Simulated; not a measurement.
CH5FGe: several calculations on one system

Part 1: Relaxation

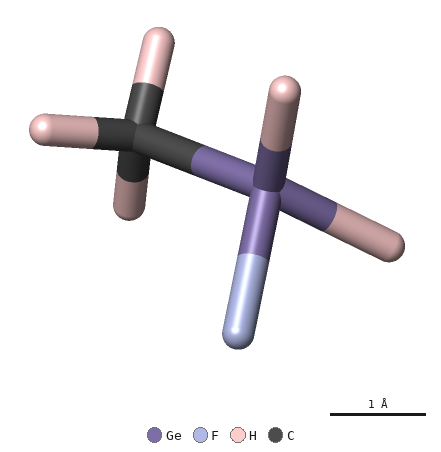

This is the input geometry for a relaxation of CH$_{5}$FGe. The picture is a stick view, seen from a free direction.

The run was meant to prepare an end point of a later path (reaction) calculation, from a guessed geometry; whether the relaxed structure still is that end point isn't judged here.

These are results of RHF/def2-SVP, not measurements.

Input
```yaml
crystal:
  periodic: [false, false, false]
  atoms:
    - { symbol: Ge, position_ang: [0.128942, -0.006291, 0.026692] }
    - { symbol: F, position_ang: [0.766192, -0.256557, 1.58021] }
    - { symbol: H, position_ang: [1.578704, 0.167212, -0.400527] }
    - { symbol: H, position_ang: [-0.731672, 1.256073, 0.017286] }
    - { symbol: C, position_ang: [-0.834262, -1.572068, -0.598216] }
    - { symbol: H, position_ang: [-1.685751, -1.773641, 0.053992] }
    - { symbol: H, position_ang: [-1.210476, -1.409392, -1.610021] }
    - { symbol: H, position_ang: [-0.182276, -2.445635, -0.603216] }
basis:
  gaussian: { orbitals: def2-SVP }
hamiltonian:
  xc: hf
relax:
  f_tol: 0.03
  max_steps: 50
```

Launched with:
```bash
dft run input.yaml --threads 1 --pin off --max-ram 2048MiB --backend cpu --events-out ev --progress --plain --runs-dir out
```

Predict the outcome.

Answer. The energy falls by 0.401 eV in 3 accepted moves (4 points after the start). Largest force component: 2.2 eV/Å at the start, 0.022 eV/Å at the end. The line search rejected the trial step at point 2 of the run, counted from 0. H3 moves most after the best rigid fit: 0.27 Å. Largest moves by element: H 0.27 Å, F 0.24 Å, Ge 0.06 Å, C 0.04 Å. Some distances before and after: Ge1–F2 1.698 → 1.735 Å, Ge1–H3 1.521 → 1.530 Å. Bond angles that change, for instance: F2–Ge1–H3 85.2° → 105.7°, H3–Ge1–C5 118.3° → 113.2°, H3–Ge1–H4 116.2° → 111.4°. Cost: 11 s on 1 thread of Arm Neoverse V2, with other jobs on the host, peak memory 0.16 GiB.

The structure at the end:

```xyz
8

Ge    0.1797   -0.0149    0.0564
F     0.5844   -0.3194    1.7163
H     1.5134    0.1927   -0.6637
H    -0.6567    1.2664    0.0615
C    -0.8033   -1.5647   -0.5828
H    -1.6657   -1.7533    0.0571
H    -1.1566   -1.3974   -1.6018
H    -0.1658   -2.4497   -0.5767
```

The end point in the same view:

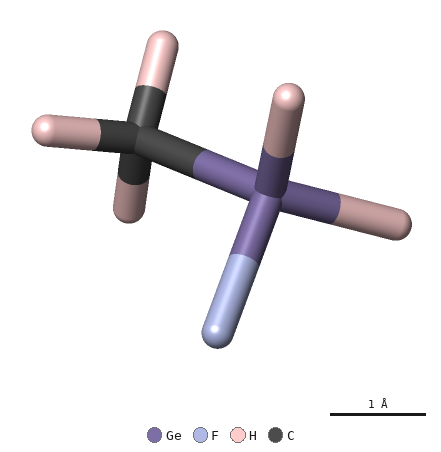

Limits of the set-up: Hartree-Fock leaves out electron correlation.

Part 2: Relaxation

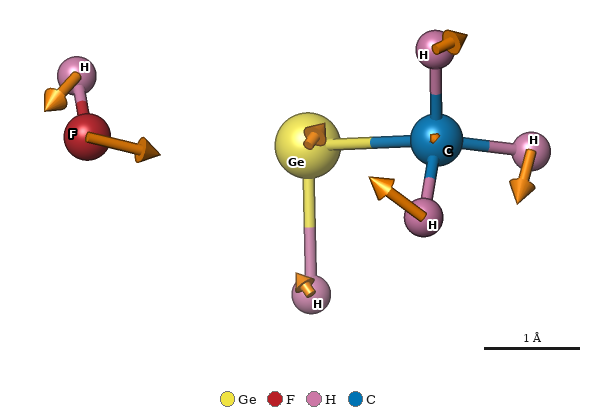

A relaxation of CH5FGe. The starting structure is drawn; orange arrows show the displacements, 2 times their true length. The two geometries are superimposed by the best rigid fit.

The picture is a ball-and-stick view, seen from a free direction.

The run was meant to prepare an end point of a later path (reaction) calculation, from a guessed geometry; whether the relaxed structure still is that end point isn't judged here.

Method: RHF/def2-SVP. Settings: no spin polarisation; force threshold 0.03 eV/Å; at most 50 steps.

**What did the optimiser do to the structure, and how much energy did it gain?**

After 10 accepted moves (12 points after the start) the energy has fallen by 1.52 kcal/mol. The largest force component goes from 0.31 to 0.01 eV/Å. The line search rejected the trial steps at points 1, 9 of the run, counted from 0. The forces were under the threshold at step 8 (counted from 0), but the run went on from there. The F atom moves most after the best rigid fit: 0.43 Å. Largest moves by element: F 0.43 Å, H 0.38 Å, Ge 0.19 Å, C 0.05 Å. Near-neighbour distances that change, for instance: F–Ge 2.877 → 2.615 Å, C–Ge 1.993 → 1.998 Å, F–H 0.909 → 0.905 Å, Ge–H 1.578 → 1.583 Å.

Limits of the set-up: the start holds two separate molecules, 2.8 Å apart at their closest, whose relative position is a soft coordinate and is computed without a dispersion correction; Hartree-Fock leaves out electron correlation.

Part 3: Path

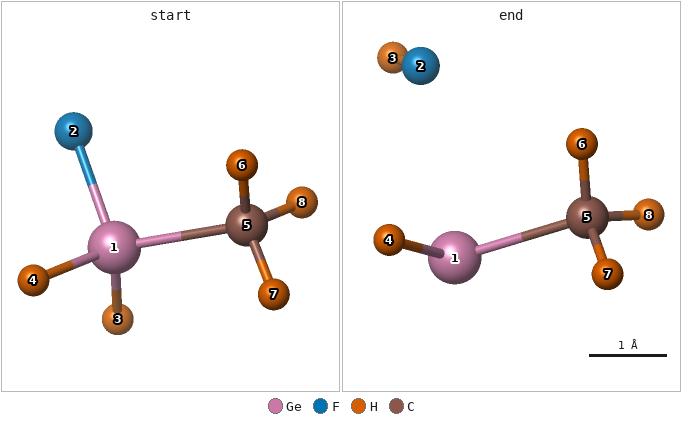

The two relaxed end points of a path for CH₅FGe. A ball-and-stick model, seen at a tilt.

All numbers below come from an electronic-structure code, RHF/def2-SVP.

Settings: 5 movable images; climbing image; force threshold 0.03 eV/Å; iteration limit 60.

Start:
```xyz
8

Ge    0.1797   -0.0150    0.0568
F     0.5825   -0.3196    1.7172
H     1.5144    0.1918   -0.6619
H    -0.6560    1.2666    0.0607
C    -0.8032   -1.5645   -0.5832
H    -1.6665   -1.7527    0.0557
H    -1.1553   -1.3972   -1.6027
H    -0.1662   -2.4498   -0.5764
```

End:
```xyz
8

Ge    0.0045    0.1648   -1.0374
F     1.1816   -0.1270    1.2797
H     2.0538    0.1109    1.2438
H    -1.0517    1.0587   -0.2691
C    -0.9383   -1.5694   -0.7260
H    -1.1820   -1.7059    0.3296
H    -1.8833   -1.5496   -1.2804
H    -0.3551   -2.4228   -1.0740
```

**What barrier does the band find between them, and by what path?**

The energy climbs by 354.4 kJ/mol to image 4 and then falls by 143.1 kJ/mol, so the end point sits at +211.3 kJ/mol. Breaking: Ge1–F2 (1.74 → 2.03 at the top → 2.62 Å), Ge1–H3 (1.53 → 1.64 at the top → 3.07 Å). Forming: F2–H3 (2.61 → 1.24 at the top → 0.90 Å). The band converged in 11 iterations, with a climbing image at the top. At the top, the vibrational analysis gives one imaginary mode (1892i cm⁻¹), as a transition state must have.

Energies of the converged images:

```csv
image,path (Å),E (kJ/mol)
0,0.00,0.0
1,0.46,1.2
2,0.93,34.6
3,1.39,182.4
4,1.86,354.4
5,2.57,223.1
6,3.28,211.3
```

The geometry at the top of the path:

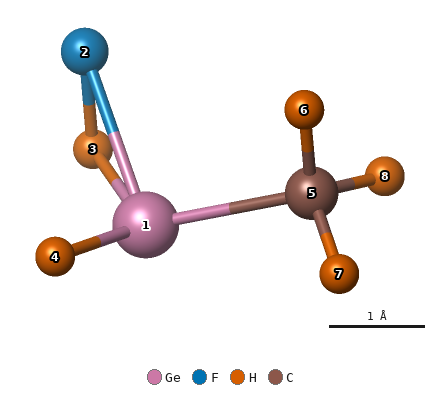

Limits of the set-up: Hartree-Fock leaves out electron correlation.

Cost: 92 s on 1 thread of Arm Neoverse V2, on a shared host, peak memory 0.16 GiB.
